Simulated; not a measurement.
ClGaH2O2

```xyz
6

Ga    0.0633   -0.2377    0.1003
Cl   -0.1931    0.1504    2.1924
O     1.7101   -0.3152   -0.5550
H     1.7256   -0.4938   -1.5055
O    -1.3294   -0.4809   -0.9809
H    -2.1863   -0.4214   -0.5377
```

All numbers below come from RKS B3LYP-D4/def2-SVP.

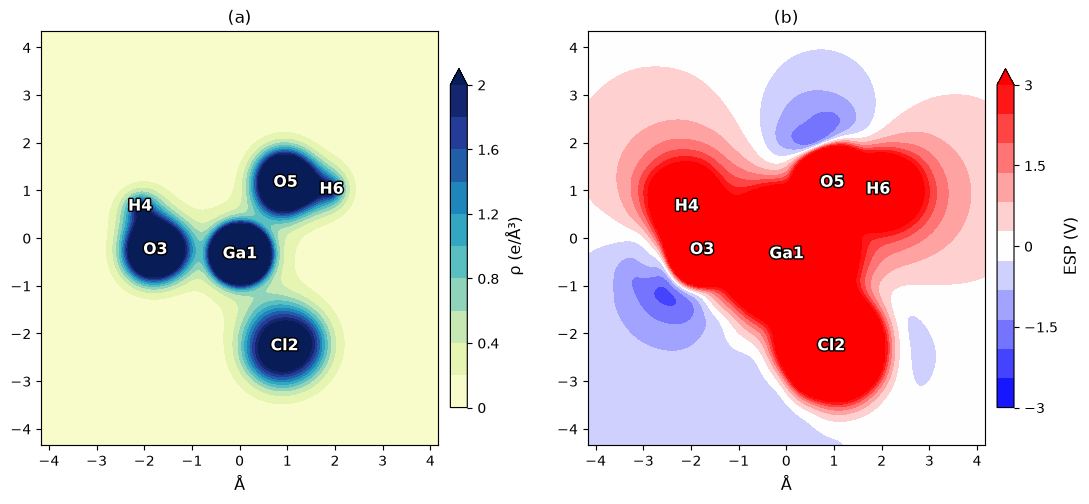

Figure 1. (a) total electron density; (b) molecular electrostatic potential on the molecular plane.

### What do the fields say about this system?

The plane passes through Ga, Cl, O and H nuclei. Ga–O (1.77 Å): the density is about 0.91 e/Å³ at the midpoint. Ga–Cl (2.14 Å): the density is about 0.69 e/Å³ at the midpoint. O–H (0.97 Å): ρ is about 3.6 e/Å³ halfway. In this plane, outside the dense part of the molecule, the potential is most negative (−2.1 V) near O3.

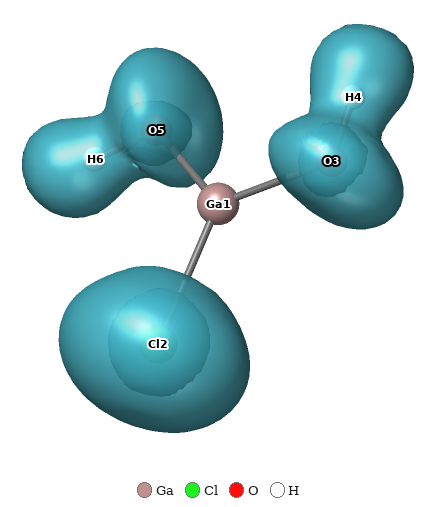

Figure 2. Isosurface of the electron localisation function at 0.75 (cyan), seen at a tilt. Only the valence region is drawn (cores and ρ < 0.01 e/Å³ removed).

### Identify the bonds, lone pairs and shells in this picture.

The surface consists of one region wrapped around Cl (its valence shell) and two joined regions spread over several atoms (H, O), in which their bonds and any lone pairs are merged. Profiles from the grid: Ga–O (1.77 Å): the ELF peaks at about 0.85 in the valence shell of O, 0.6 Å from its nucleus, and is about 0.25 at the midpoint. Ga–Cl (2.14 Å): the ELF peaks at about 0.85 in the valence shell of Cl, 0.9 Å from its nucleus, and is about 0.55 at the midpoint.

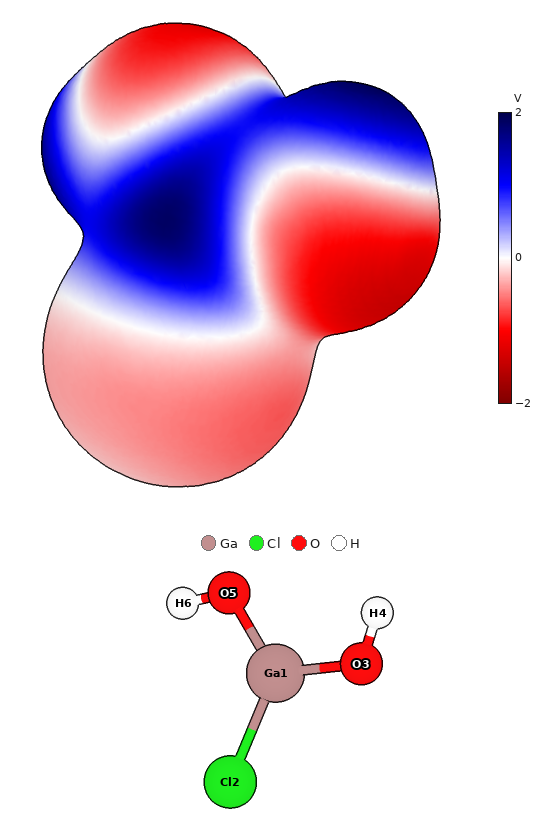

Figure 3. The molecular electrostatic potential painted on the density surface at 0.001 e/bohr³, seen at a tilt; the colour scale runs from red (negative) to blue (positive). The bare structure is drawn below in the same view.

### Where is the surface potential most negative and most positive?

The most negative region (about −1.4 V, or −32 kcal/mol for a unit charge) lies over O3, the most positive (about +1.9 V, or +44 kcal/mol for a unit charge) over H4 and H6. O3 is a likely acceptor of a hydrogen bond.

Time and hardware: the B3LYP-D4/def2-SVP relaxation behind this (6 atoms in its input) took 43 s on one thread of Arm Neoverse V1, with a peak memory of 0.19 GiB. Launch command: `dft run input.yaml --threads 1 --pin off --max-ram 2048MiB --backend cpu --events-out ev --progress --plain --runs-dir out`. The host was shared, so the time is rough. The program was a development build.
